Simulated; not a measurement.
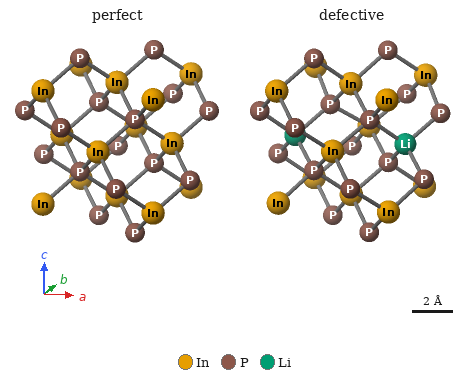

Left: perfect InP. Right: the same region with a pair of point defects, after relaxing the atoms in a supercell of 64 sites. The picture is a ball-and-stick view of the atoms within 5.4 Å of one point, seen slightly off an axis.

Level of theory: DFT, PBEsol, PAW, plane waves. (plane-wave cutoff 420 eV; k-point mesh 1 × 1 × 1; mesh shifted by (0.25, 0.25, 0.25); collinear spin) Fermi-Dirac smearing of 0.01 eV. The axes drawn are those of the host's conventional cell.

> What kind of defect was made?

Two indium atoms are replaced by lithium, the two sites 5.9 Å apart.

The charge state of the cell is 0.

> How does the lattice respond?

One site: in the host the In atom has 4 P at 2.55 Å; the Li atom ends with 4 P at 2.41 to 2.47 Å. The other site: in the host the In atom has 4 P at 2.55 Å; the Li atom ends with 4 P at 2.41 to 2.47 Å. Of the host's atoms, a phosphorus atom moves furthest from its site, by 0.19 Å. The cell ends without a net magnetic moment.

The PBEsol relaxation behind this (64 atoms in its input) took 6.2 s of wall time on one NVIDIA GB200 GPU, with 8 threads of Arm Neoverse V2. The machine was shared, so the time is rough. The program was a development build.
